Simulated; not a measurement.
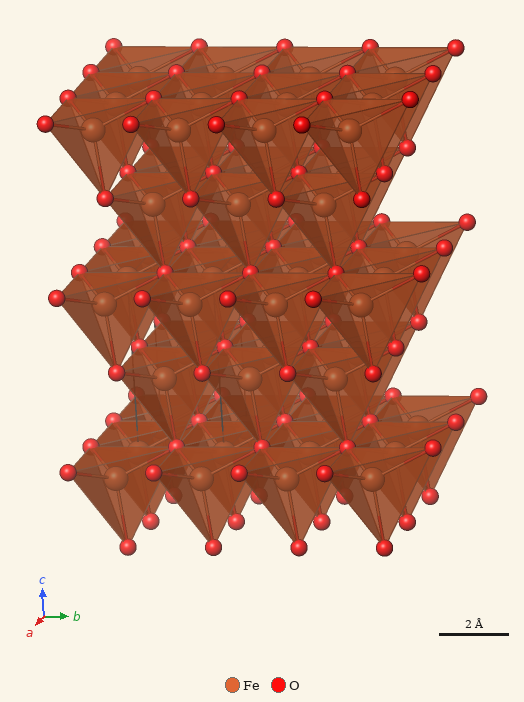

The input geometry (polyhedral view of the reduced cell, repeated 2 × 3 × 2, seen slightly off an axis; polyhedra are completed across the faces of the cell). An atom can appear more than once, as a periodic image.

Single-point calculation of FeO (part 1 of 2)

- system: FeO (F-43m, 4 atoms in the cell)
- method: DFT PBEsol+U, scalar-relativistic, plane waves, PAW, Ueff = 5 eV on Fe atom 1 d; Ueff = 5 eV on Fe atom 3 d

The structure was built on a prototype by a generator; it need not be a known phase. The run did not end well. It belongs to a series of runs on one base structure; here: antiferromagnetic site moments held at first, then free.

The program's output:
```
Warning: crystal.symmetry: narrowed to the stabiliser of the occupation matrices — unitary ops 6 → 1, anti-unitary 6 → 1; lowered by the specified shells (site 0, l: d), (site 2, l: d); largest admitted image defect 4.4e-16, smallest excluded 1.5e-1 — at a splitting's scale: the group the occupation matrices' own texture admits
Warning: output.stress: scf.convergence.dr2_threshold = 1e-7 eV (the SCF's general default) is looser than the 4e-10 eV advised for a printed stress (1e-10 eV for each atom of the cell: 4). What an SCF threshold leaves in a stress goes as its square root, and in the free energy as the threshold itself, and one threshold admits the most on a small cell: of the crystals measured, under no hybrid functional and no lock of the moments, on runs that ended without the residual-converged pass, on stresses that held no estimate of that error, the worst erred by over 100 MPa in a component at 1e-7 eV an atom and by under 5 at 1e-10. Set scf.convergence.dr2_threshold to 4e-10 eV or tighter. The threshold is an SCF's pass mark: one that does not reach it within its budget of iterations ends unconverged, or closes short of it on a stop that the run arms, and scf.convergence.dr2_threshold's page says what that costs each kind of run
Fe: projections on atomic orbitals take those of the free atom [Ne] 3s2 3p6 3d6 4s2, of charge +0.00 (hamiltonian.pseudopotentials.projection_atoms); the dataset's partial waves leave at most 1.1e-6 of an orbital's norm unspanned inside its sphere
O: projections on atomic orbitals take those of the free atom [He] 2s2 2p4, of charge +0.00 (hamiltonian.pseudopotentials.projection_atoms); the dataset's partial waves leave at most 1.9e-8 of an orbital's norm unspanned inside its sphere
Engine: dft, x86_64-unknown-linux-gnu
Pseudopotentials: kind: paw
Pseudopotential: Fe, paw, valence charge 16, recommended cutoff 420 eV (normal), Fe.paw
Pseudopotential: O, paw, valence charge 6, recommended cutoff 420 eV (normal), O.paw
Functional definition: PBEsol
  exchange = pbesol_x
  correlation = pbesol_c
Crystal: 4 atoms, lattice volume = 54.053 Å³
Basis set: ecut = 420 eV, 1075 PW (Γ), exchange–correlation on 48×48×96 points (8 copies of the dense FFT grid, shifted against one another)
Bands: 31, of which v1, the nominal top of the filled ones, is band 22 counted from 1 (21 counted from 0)
Symmetry: 1 space group operations
k-points: 172 of 343 (time reversal used)
Non-local potential: Fe, projectors of the file, l = 0: 3, l = 1: 2, l = 2: 3, l = 3: 1
Non-local potential: O, projectors of the file, l = 0: 2, l = 1: 2, l = 2: 1
PAW form: soft (Blöchl's): semilocal exchange-correlation on the pseudo side does not see the compensation charge
PAW frozen core: Fe, regenerated for the run's functional, and the local potential with it (the file was generated under x = pbe(κ = 0.804, μ = 0.2195149727645171), c = pbe(β = 0.06672455060314922))
PAW frozen core: O, regenerated for the run's functional, and the local potential with it (the file was generated under x = pbe(κ = 0.804, μ = 0.2195149727645171), c = pbe(β = 0.06672455060314922))
PAW one-centre angular grid: Fe, 590 points (default); XC on 64 Gauss nodes
PAW one-centre angular grid: O, 110 points (default); XC on 64 Gauss nodes
Initial density: superposition of atomic densities (chi_scale 0.1, normalization cell, long waves kept (reshape's long-wave potential 0.00 eV rms))
Starting moments: Σ|m| = 7.08 μB on 2 of 4 sites
Initial wavefunctions: pseudopotential atomic-orbital guess
Functional: x = pbesol(κ = 0.804, μ = 0.12345679012345678), c = pbesol(β = 0.046)
SCF iter   1: F=—  HF=-10015.877183 eV  |F-HF|=—  |Δ(HF+E_count)|=         —  Δρ=9.15e-2 (↑9.15e-2 ↓9.15e-2)  dr2=6.76e0  dr2_m=1.62e0  M=0.000 μB ∫|m|=7.675 μB  β_m=0.30  ethr=3.10e-3  ⟨swp⟩=5.3  Hψ=39020  notcnv=0  defer=108
preconditioner: auto → none  [insulator: Δε(μ)=0.055 eV  Ē_g=12.196 eV  σ=0.050 eV  W_gap=0.54  n_scr=16 (ndim 8)  ℏωp=26.7 eV  f_vac=0.000  D(μ)=0.15/eV (n_scr^D=0)  ε∞_Penn≈5.8]
SCF iter   2: F=—  HF=-10014.022658 eV  |F-HF|=—  |Δ(HF+E_count)|=    1.85e0  Δρ=4.97e-2 (↑4.97e-2 ↓4.97e-2)  dr2=8.38e-1  dr2_m=7.66e-1  M=-0.000 μB ∫|m|=7.905 μB  β_m=0.36  ethr=3.10e-3  ⟨swp⟩=3.0  Hψ=24980  notcnv=0  defer=1096
preconditioner: auto → Kerker (q_TF=auto, 2.636 Å⁻¹)  [metal: Δε(μ)=0.019 eV  Ē_g=12.314 eV  σ=0.050 eV  W_gap=0.20  n_scr=16 (ndim 8)  ℏωp=26.7 eV  f_vac=0.001  D(μ)=0.37/eV (n_scr^D=0)]
spin=Collinear: Kerker preconditioning applied to the charge; magnetization (m = ρ↑ − ρ↓) channel mixes plain (no charge-response kernel on spin).
SCF iter   3: F=—  HF=-10013.870919 eV  |F-HF|=—  |Δ(HF+E_count)|=   1.52e-1  Δρ=2.99e-2 (↑2.99e-2 ↓2.99e-2)  dr2=3.24e-1  dr2_m=2.52e-1  M=0.000 μB ∫|m|=7.868 μB  β_m=0.61  ethr=1.90e-3  ⟨swp⟩=2.0  Hψ=15416  notcnv=0  defer=1088
SCF iter   4: F=—  HF=-10013.836101 eV  |F-HF|=—  |Δ(HF+E_count)|=   3.48e-2  Δρ=4.41e-3 (↑4.41e-3 ↓4.41e-3)  dr2=2.68e-2  dr2_m=3.08e-3  M=-0.000 μB ∫|m|=7.839 μB  β_m=0.74  ethr=7.35e-4  ⟨swp⟩=2.2  Hψ=16106  notcnv=0  defer=1088
SCF iter   5: F=—  HF=-10013.838842 eV  |F-HF|=—  |Δ(HF+E_count)|=   2.74e-3  Δρ=1.70e-3 (↑1.70e-3 ↓1.69e-3)  dr2=3.86e-3  dr2_m=1.83e-4  M=0.000 μB ∫|m|=7.840 μB  β_m=0.78  ethr=6.08e-5  ⟨swp⟩=2.3  Hψ=16922  notcnv=0  defer=1064
SCF iter   6: F=—  HF=-10013.841077 eV  |F-HF|=—  |Δ(HF+E_count)|=   2.24e-3  Δρ=7.21e-4 (↑7.21e-4 ↓7.19e-4)  dr2=1.17e-3  dr2_m=1.22e-5  M=-0.000 μB ∫|m|=7.838 μB  β_m=0.89  ethr=8.77e-6  ⟨swp⟩=2.0  Hψ=15711  notcnv=0  defer=1064
SCF iter   7: F=—  HF=-10013.840792 eV  |F-HF|=—  |Δ(HF+E_count)|=   2.85e-4  Δρ=1.96e-4 (↑1.96e-4 ↓1.90e-4)  dr2=3.32e-5  dr2_m=3.72e-6  M=0.000 μB ∫|m|=7.839 μB  β_m=0.95  ethr=2.65e-6  ⟨swp⟩=2.0  Hψ=13728  notcnv=0  defer=1064
SCF iter   8: F=—  HF=-10013.841005 eV  |F-HF|=—  |Δ(HF+E_count)|=   2.13e-4  Δρ=6.58e-5 (↑5.35e-5 ↓6.58e-5)  dr2=4.61e-6  dr2_m=1.60e-7  M=-0.000 μB ∫|m|=7.839 μB  β_m=0.97  ethr=7.55e-8  ⟨swp⟩=2.0  Hψ=13601  notcnv=0  defer=1064
SCF iter   9: F=—  HF=-10013.841087 eV  |F-HF|=—  |Δ(HF+E_count)|=   8.20e-5  Δρ=5.48e-5 (↑4.90e-5 ↓5.48e-5)  dr2=3.66e-6  dr2_m=5.73e-8  M=0.000 μB ∫|m|=7.839 μB  β_m=0.97  ethr=1.05e-8  ⟨swp⟩=2.0  Hψ=17006  notcnv=0  defer=1064
Mixer restart at iter 9: flushing history
SCF iter  10: F=—  HF=-10013.841143 eV  |F-HF|=—  |Δ(HF+E_count)|=         —  Δρ=3.54e-5 (↑3.54e-5 ↓3.42e-5)  dr2=1.78e-6  dr2_m=2.04e-8  M=0.000 μB ∫|m|=7.839 μB  β_m=0.97  ethr=8.32e-9  ⟨swp⟩=1.3  Hψ=10108  notcnv=0  defer=1064
SCF iter  11: F=—  HF=-10013.899793 eV  |F-HF|=—  |Δ(HF+E_count)|=   5.86e-2  Δρ=1.32e-3 (↑1.31e-3 ↓1.32e-3)  dr2=1.74e-3  dr2_m=3.41e-4  M=-0.000 μB ∫|m|=7.826 μB  β_m=0.99  ethr=4.05e-9  ⟨swp⟩=4.0  Hψ=24749  notcnv=0  defer=1064
SCF iter  12: F=—  HF=-10013.904674 eV  |F-HF|=—  |Δ(HF+E_count)|=   4.88e-3  Δρ=1.46e-3 (↑1.44e-3 ↓1.46e-3)  dr2=2.05e-3  dr2_m=1.97e-4  M=0.000 μB ∫|m|=7.833 μB  β_m=0.99  ethr=4.05e-9  ⟨swp⟩=4.0  Hψ=30443  notcnv=0  defer=1064
SCF iter  13: F=—  HF=-10013.904449 eV  |F-HF|=—  |Δ(HF+E_count)|=   2.25e-4  Δρ=1.02e-3 (↑1.02e-3 ↓1.02e-3)  dr2=6.75e-4  dr2_m=1.89e-4  M=-0.000 μB ∫|m|=7.828 μB  β_m=0.99  ethr=4.05e-9  ⟨swp⟩=3.6  Hψ=29897  notcnv=0  defer=1064
SCF iter  14: F=—  HF=-10013.906538 eV  |F-HF|=—  |Δ(HF+E_count)|=         —  Δρ=1.50e-3 (↑1.50e-3 ↓1.48e-3)  dr2=4.66e-4  dr2_m=7.97e-4  M=0.000 μB ∫|m|=7.813 μB  β_m=0.77  ethr=4.05e-9  ⟨swp⟩=4.0  Hψ=28769  notcnv=0  defer=1064
SCF iter  15: F=—  HF=-10013.911854 eV  |F-HF|=—  |Δ(HF+E_count)|=         —  Δρ=1.84e-3 (↑1.84e-3 ↓1.84e-3)  dr2=5.05e-4  dr2_m=1.34e-3  M=-0.000 μB ∫|m|=7.796 μB  β_m=0.99  ethr=4.05e-9  ⟨swp⟩=4.1  Hψ=28868  notcnv=0  defer=1064
SCF iter  16: F=—  HF=-10013.915659 eV  |F-HF|=—  |Δ(HF+E_count)|=         —  Δρ=2.52e-3 (↑2.52e-3 ↓2.48e-3)  dr2=8.82e-4  dr2_m=2.63e-3  M=0.000 μB ∫|m|=7.779 μB  β_m=0.99  ethr=4.05e-9  ⟨swp⟩=4.1  Hψ=29729  notcnv=0  defer=1064
Mixer restart at iter 16: flushing history
magnetisation lock released at iteration 16: constraint 0 (per_site) let go, since its release ramp ended; its penalty field is off from this iteration on; site 0, the furthest off its target of the 2 held (judged on the first density named): moment +3.409 μB on the last held iteration's output density (held at 0.33 of λ) and +3.420 μB on this iteration's input density, against a target of +3.540 μB
SCF iter  17: F=—  HF=-10013.918304 eV  |F-HF|=—  |Δ(HF+E_count)|=   2.64e-3  Δρ=1.28e-3 (↑1.27e-3 ↓1.28e-3)  dr2=7.68e-4  dr2_m=3.46e-4  M=-0.000 μB ∫|m|=7.774 μB  β_m=1.00  ethr=2.00e-6  ⟨swp⟩=2.1  Hψ=17827  notcnv=0  defer=1064
SCF iter  18: F=—  HF=-10013.920630 eV  |F-HF|=—  |Δ(HF+E_count)|=   2.33e-3  Δρ=1.30e-3 (↑1.30e-3 ↓1.29e-3)  dr2=7.02e-4  dr2_m=3.63e-4  M=0.000 μB ∫|m|=7.772 μB  β_m=0.99  ethr=1.74e-6  ⟨swp⟩=2.0  Hψ=16513  notcnv=0  defer=1064
SCF iter  19: F=—  HF=-10013.923372 eV  |F-HF|=—  |Δ(HF+E_count)|=   2.74e-3  Δρ=1.31e-3 (↑1.31e-3 ↓1.31e-3)  dr2=5.30e-4  dr2_m=4.09e-4  M=-0.000 μB ∫|m|=7.771 μB  β_m=1.00  ethr=1.60e-6  ⟨swp⟩=2.0  Hψ=15873  notcnv=0  defer=1064
SCF iter  20: F=—  HF=-10013.923856 eV  |F-HF|=—  |Δ(HF+E_count)|=   4.85e-4  Δρ=1.32e-3 (↑1.32e-3 ↓1.32e-3)  dr2=5.34e-4  dr2_m=4.18e-4  M=-0.000 μB ∫|m|=7.771 μB  β_m=0.08  ethr=1.21e-6  ⟨swp⟩=1.0  Hψ=9624  notcnv=0  defer=1064
SCF iter  21: F=—  HF=-10013.923234 eV  |F-HF|=—  |Δ(HF+E_count)|=   6.22e-4  Δρ=1.30e-3 (↑1.30e-3 ↓1.30e-3)  dr2=5.19e-4  dr2_m=4.06e-4  M=0.000 μB ∫|m|=7.771 μB  β_m=1.00  ethr=1.21e-6  ⟨swp⟩=1.0  Hψ=9592  notcnv=0  defer=1064
SCF iter  22: F=—  HF=-10013.923595 eV  |F-HF|=—  |Δ(HF+E_count)|=   3.61e-4  Δρ=1.31e-3 (↑1.31e-3 ↓1.31e-3)  dr2=5.19e-4  dr2_m=4.18e-4  M=0.000 μB ∫|m|=7.771 μB  β_m=0.06  ethr=1.18e-6  ⟨swp⟩=1.0  Hψ=9612  notcnv=0  defer=1064
SCF iter  23: F=—  HF=-10013.922650 eV  |F-HF|=—  |Δ(HF+E_count)|=   9.45e-4  Δρ=1.40e-3 (↑1.40e-3 ↓1.39e-3)  dr2=6.79e-4  dr2_m=4.79e-4  M=-0.000 μB ∫|m|=7.771 μB  β_m=0.17  ethr=1.18e-6  ⟨swp⟩=2.2  Hψ=14756  notcnv=0  defer=1064
SCF iter  24: F=—  HF=-10013.920855 eV  |F-HF|=—  |Δ(HF+E_count)|=   1.80e-3  Δρ=1.37e-3 (↑1.37e-3 ↓1.37e-3)  dr2=5.50e-4  dr2_m=4.79e-4  M=-0.000 μB ∫|m|=7.772 μB  β_m=1.00  ethr=1.18e-6  ⟨swp⟩=2.3  Hψ=16951  notcnv=0  defer=1064
SCF iter  25: F=—  HF=-10013.921032 eV  |F-HF|=—  |Δ(HF+E_count)|=   1.77e-4  Δρ=1.23e-3 (↑1.23e-3 ↓1.23e-3)  dr2=4.59e-4  dr2_m=3.64e-4  M=0.000 μB ∫|m|=7.772 μB  β_m=0.16  ethr=1.18e-6  ⟨swp⟩=2.3  Hψ=16354  notcnv=0  defer=1064
SCF iter  26: F=—  HF=-10013.918508 eV  |F-HF|=—  |Δ(HF+E_count)|=   2.52e-3  Δρ=1.15e-3 (↑1.15e-3 ↓1.15e-3)  dr2=4.03e-4  dr2_m=3.18e-4  M=-0.000 μB ∫|m|=7.773 μB  β_m=0.22  ethr=1.04e-6  ⟨swp⟩=2.0  Hψ=17131  notcnv=0  defer=1064
SCF iter  27: F=—  HF=-10013.913427 eV  |F-HF|=—  |Δ(HF+E_count)|=   5.08e-3  Δρ=1.01e-3 (↑1.00e-3 ↓1.01e-3)  dr2=3.01e-4  dr2_m=2.48e-4  M=-0.000 μB ∫|m|=7.775 μB  β_m=0.85  ethr=9.16e-7  ⟨swp⟩=2.0  Hψ=17172  notcnv=0  defer=1064
SCF iter  28: F=—  HF=-10013.906372 eV  |F-HF|=—  |Δ(HF+E_count)|=   7.06e-3  Δρ=1.03e-3 (↑1.03e-3 ↓1.03e-3)  dr2=3.19e-4  dr2_m=2.61e-4  M=0.000 μB ∫|m|=7.777 μB  β_m=0.93  ethr=6.83e-7  ⟨swp⟩=2.1  Hψ=18657  notcnv=0  defer=1064
SCF iter  29: F=—  HF=-10013.908075 eV  |F-HF|=—  |Δ(HF+E_count)|=   1.70e-3  Δρ=9.09e-4 (↑9.09e-4 ↓9.05e-4)  dr2=2.61e-4  dr2_m=1.98e-4  M=0.000 μB ∫|m|=7.777 μB  β_m=0.56  ethr=6.83e-7  ⟨swp⟩=2.0  Hψ=17388  notcnv=0  defer=1066
SCF iter  30: F=—  HF=-10013.904424 eV  |F-HF|=—  |Δ(HF+E_count)|=   3.65e-3  Δρ=1.14e-3 (↑1.14e-3 ↓1.14e-3)  dr2=3.82e-4  dr2_m=3.16e-4  M=0.000 μB ∫|m|=7.777 μB  β_m=0.98  ethr=5.93e-7  ⟨swp⟩=2.0  Hψ=17400  notcnv=0  defer=1066
SCF iter  31: F=—  HF=-10013.903355 eV  |F-HF|=—  |Δ(HF+E_count)|=   1.07e-3  Δρ=1.39e-3 (↑1.39e-3 ↓1.39e-3)  dr2=6.39e-4  dr2_m=4.61e-4  M=0.000 μB ∫|m|=7.776 μB  β_m=0.99  ethr=5.93e-7  ⟨swp⟩=2.4  Hψ=16860  notcnv=0  defer=1070
SCF iter  32: F=—  HF=-10013.902889 eV  |F-HF|=—  |Δ(HF+E_count)|=   4.65e-4  Δρ=1.67e-3 (↑1.67e-3 ↓1.67e-3)  dr2=8.07e-4  dr2_m=6.92e-4  M=-0.000 μB ∫|m|=7.775 μB  β_m=0.47  ethr=5.93e-7  ⟨swp⟩=2.0  Hψ=17274  notcnv=0  defer=1070
SCF iter  33: F=—  HF=-10013.903193 eV  |F-HF|=—  |Δ(HF+E_count)|=   3.04e-4  Δρ=1.26e-3 (↑1.26e-3 ↓1.26e-3)  dr2=4.42e-4  dr2_m=4.05e-4  M=-0.000 μB ∫|m|=7.777 μB  β_m=1.00  ethr=5.93e-7  ⟨swp⟩=2.0  Hψ=17627  notcnv=0  defer=1070
SCF iter  34: F=—  HF=-10013.904822 eV  |F-HF|=—  |Δ(HF+E_count)|=   1.63e-3  Δρ=3.77e-4 (↑3.77e-4 ↓3.73e-4)  dr2=6.07e-5  dr2_m=3.17e-5  M=-0.000 μB ∫|m|=7.780 μB  β_m=1.00  ethr=5.93e-7  ⟨swp⟩=2.0  Hψ=17821  notcnv=0  defer=1070
SCF iter  35: F=—  HF=-10013.904726 eV  |F-HF|=—  |Δ(HF+E_count)|=   9.57e-5  Δρ=3.73e-4 (↑3.73e-4 ↓3.71e-4)  dr2=4.57e-5  dr2_m=3.31e-5  M=-0.000 μB ∫|m|=7.780 μB  β_m=1.00  ethr=1.38e-7  ⟨swp⟩=2.0  Hψ=18101  notcnv=0  defer=1072
SCF iter  36: F=—  HF=-10013.905096 eV  |F-HF|=—  |Δ(HF+E_count)|=   3.69e-4  Δρ=3.59e-4 (↑3.59e-4 ↓3.59e-4)  dr2=4.39e-5  dr2_m=3.02e-5  M=-0.000 μB ∫|m|=7.780 μB  β_m=1.00  ethr=1.04e-7  ⟨swp⟩=2.1  Hψ=17212  notcnv=0  defer=1072
SCF iter  37: F=—  HF=-10013.905174 eV  |F-HF|=—  |Δ(HF+E_count)|=   7.85e-5  Δρ=3.36e-4 (↑3.36e-4 ↓3.36e-4)  dr2=3.65e-5  dr2_m=2.69e-5  M=-0.000 μB ∫|m|=7.780 μB  β_m=1.00  ethr=9.99e-8  ⟨swp⟩=2.0  Hψ=17238  notcnv=0  defer=1072
SCF iter  38: F=—  HF=-10013.905335 eV  |F-HF|=—  |Δ(HF+E_count)|=   1.61e-4  Δρ=3.44e-4 (↑3.44e-4 ↓3.44e-4)  dr2=3.74e-5  dr2_m=2.82e-5  M=-0.000 μB ∫|m|=7.780 μB  β_m=1.00  ethr=8.29e-8  ⟨swp⟩=2.7  Hψ=16742  notcnv=0  defer=1072
SCF iter  39: F=—  HF=-10013.905158 eV  |F-HF|=—  |Δ(HF+E_count)|=   1.77e-4  Δρ=3.39e-4 (↑3.39e-4 ↓3.38e-4)  dr2=3.66e-5  dr2_m=2.73e-5  M=-0.000 μB ∫|m|=7.780 μB  β_m=1.00  ethr=8.29e-8  ⟨swp⟩=2.0  Hψ=17156  notcnv=0  defer=1072
SCF iter  40: F=—  HF=-10013.904997 eV  |F-HF|=—  |Δ(HF+E_count)|=   1.62e-4  Δρ=3.28e-4 (↑3.28e-4 ↓3.27e-4)  dr2=3.50e-5  dr2_m=2.55e-5  M=-0.000 μB ∫|m|=7.780 μB  β_m=0.17  ethr=8.29e-8  ⟨swp⟩=2.2  Hψ=16429  notcnv=0  defer=1072
SCF iter  41: F=—  HF=-10013.904895 eV  |F-HF|=—  |Δ(HF+E_count)|=   1.02e-4  Δρ=3.15e-4 (↑3.15e-4 ↓3.15e-4)  dr2=3.13e-5  dr2_m=2.37e-5  M=-0.000 μB ∫|m|=7.780 μB  β_m=0.41  ethr=7.95e-8  ⟨swp⟩=1.9  Hψ=13867  notcnv=0  defer=1072
SCF iter  42: F=—  HF=-10013.904642 eV  |F-HF|=—  |Δ(HF+E_count)|=   2.53e-4  Δρ=2.97e-4 (↑2.97e-4 ↓2.97e-4)  dr2=2.81e-5  dr2_m=2.11e-5  M=-0.000 μB ∫|m|=7.781 μB  β_m=1.00  ethr=7.12e-8  ⟨swp⟩=2.0  Hψ=17197  notcnv=0  defer=1072
SCF iter  43: F=—  HF=-10013.904265 eV  |F-HF|=—  |Δ(HF+E_count)|=   3.77e-4  Δρ=2.71e-4 (↑2.71e-4 ↓2.70e-4)  dr2=2.41e-5  dr2_m=1.74e-5  M=0.000 μB ∫|m|=7.781 μB  β_m=1.00  ethr=6.39e-8  ⟨swp⟩=2.0  Hψ=17205  notcnv=0  defer=1072
```

The run behind this (4 atoms in its input) was stopped at its time limit after 2.2 min of wall time on 2 threads of Intel Xeon Platinum 8488C (Sapphire Rapids), with a peak memory of 1.2 GiB. Launch command: `dft run input.yaml --threads 2 --pin off --max-ram 3072MiB --backend cpu --events-out ev --progress --plain --runs-dir out`. The host was shared with other jobs. The program was a development build.
